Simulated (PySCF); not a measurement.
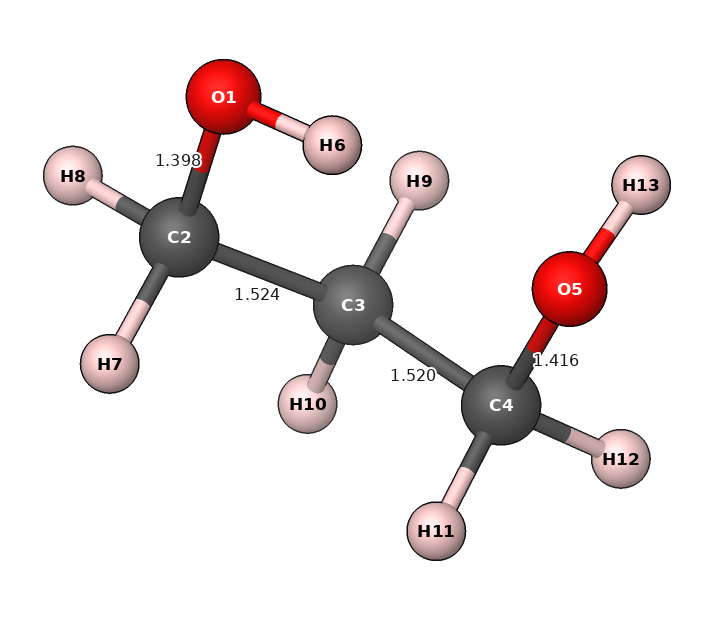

The numbers beside the sticks are distances in Å. Sticks don't show bond order. The geometry was computed by an optimisation with PBE0-D3(BJ)/def2-SVP. No frequency run is at hand to confirm it as a minimum.

Assign a bond order to each marked bond.

Answer. O1–C2 single; C2–C3 single; C3–C4 single; C4–O5 single.

Write the SMILES.

Answer. OCCCO

Timing: the PBE0-D3(BJ)/def2-SVP geometry optimisation behind this (13 atoms in its input) took 46 s (wall time) on one thread of Arm Neoverse N1, with a peak memory of 0.46 GiB. The host was shared with other jobs.
